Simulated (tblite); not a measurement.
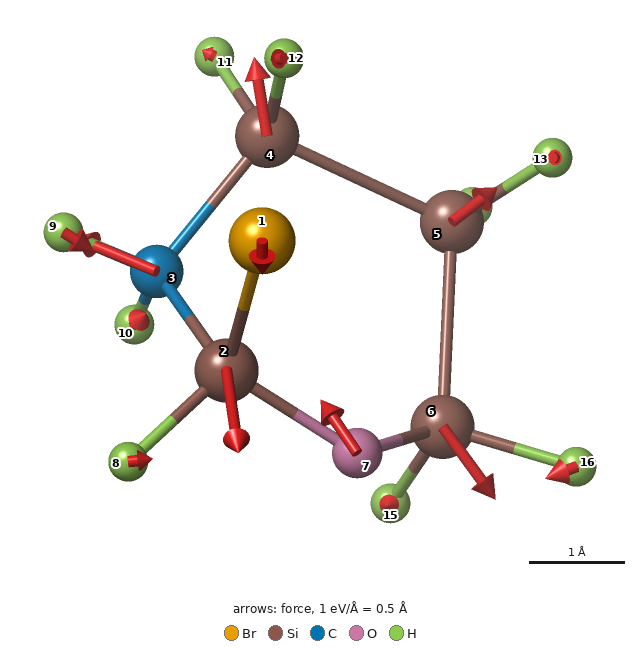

Starting geometry of CH₉BrOSi₄ with the computed forces as red arrows. A ball-and-stick model, seen at a tilt.

Level of theory: GFN2-xTB geometry optimisation, gas phase in tblite. 

**Is this structure relaxed? If not, where do the atoms go?**

It isn't relaxed: the largest force vector, on a Si atom, is 2.84 eV/Å. The final displacements have little in common with the starting forces (cosine between the two patterns 0.19). The largest move after the best rigid fit is that of an H atom, 1.04 Å. By element the largest moves are H 1.04 Å, Br 0.72 Å, O 0.58 Å, Si 0.31 Å, C 0.29 Å. Among the contacts that change: Si–Si 2.231 → 2.336 Å, Si–Si 2.227 → 2.318 Å, C–Si 1.815 → 1.887 Å, Br–Si 2.282 → 2.217 Å. Among the angles between lasting bonds that change: Si–O–Si 121.3° → 146.6°, Si–Si–H 105.9° → 117.2°, C–Si–H 107.7° → 118.1°. Among other motions, torsion angles change about O–Si by about 65°, Si–Si by about 45°, O–Si by about 40°. The energy falls by 84.8 kJ/mol in 136 geometry steps. The run took 1.8 s on 1 thread of Arm Neoverse V2 (shared host).
